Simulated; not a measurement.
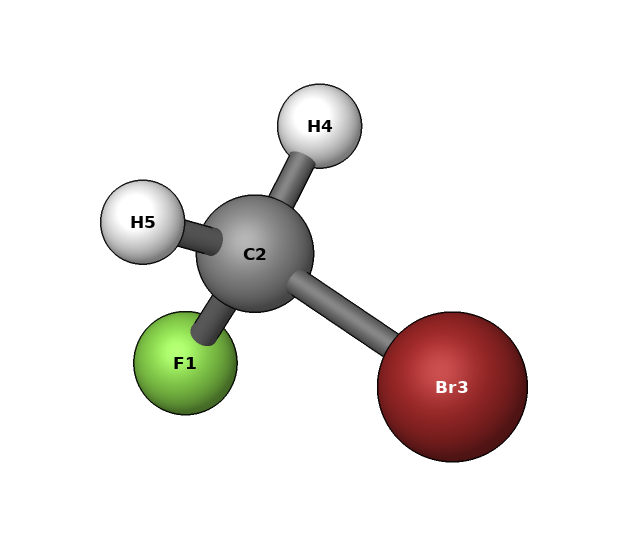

The questions are on Mulliken charges. The geometry was computed by an optimisation with PBE0-D4/def2-TZVP. No frequency run is at hand to confirm it as a minimum. Properties computed with RKS PBE0-D4/def2-TZVP.

Give the Mulliken charges atom by atom.

```tsv
atom	value (e)
F1	−0.18
C2	0.00
Br3	−0.11
H4	0.14
H5	0.14
```

Mulliken values depend strongly on the basis set and can even reverse the polarity of a bond.

Timing: the run behind this (5 atoms in its input) needed 8.5 s of wall time on 2 threads (processor not recorded). The program was a development build.
